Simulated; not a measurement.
# Zone-centre vibrations of WSeS

A single layer of WSeS with a hexagonal cell, 3.2 Å from its lowest to its highest nuclei, a = 3.207 Å in the plane. Zone-centre modes computed with PBEsol by linear response (a plane-wave cutoff of 420 eV and 12 × 12 × 1 k-points). Each line is drawn with a width of 6 cm⁻¹, chosen for the plot; the lines are those of transverse modes.

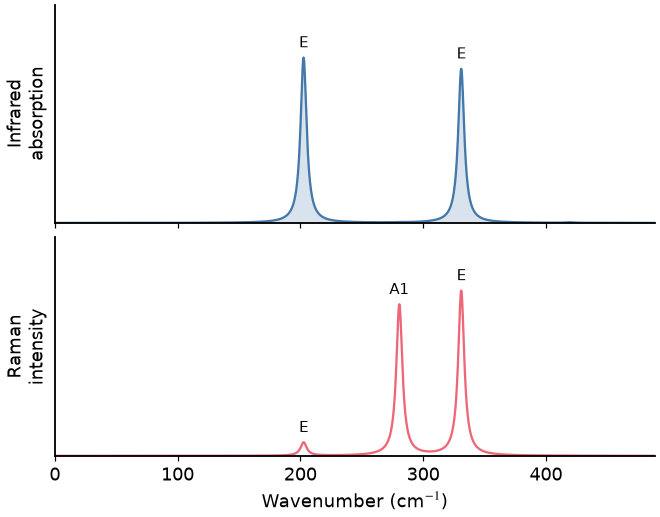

Of the 9 modes at the zone centre three are acoustic. The other 6 lie at four frequencies. The strongest infrared line is the E one at 202.6 cm⁻¹. In the Raman spectrum the E mode at 331.0 cm⁻¹ is the strongest. The crystal lacks a centre of inversion, which lets modes appear in both spectra: 203 and 331 cm⁻¹.

Cost of the run (DFPT phonons and Raman tensors, PBEsol, WSeS, 3 atoms, k-mesh 12×12×1, cutoff 420 eV): 7.4 min of wall time on 8 threads of Arm Neoverse V1, shared host.
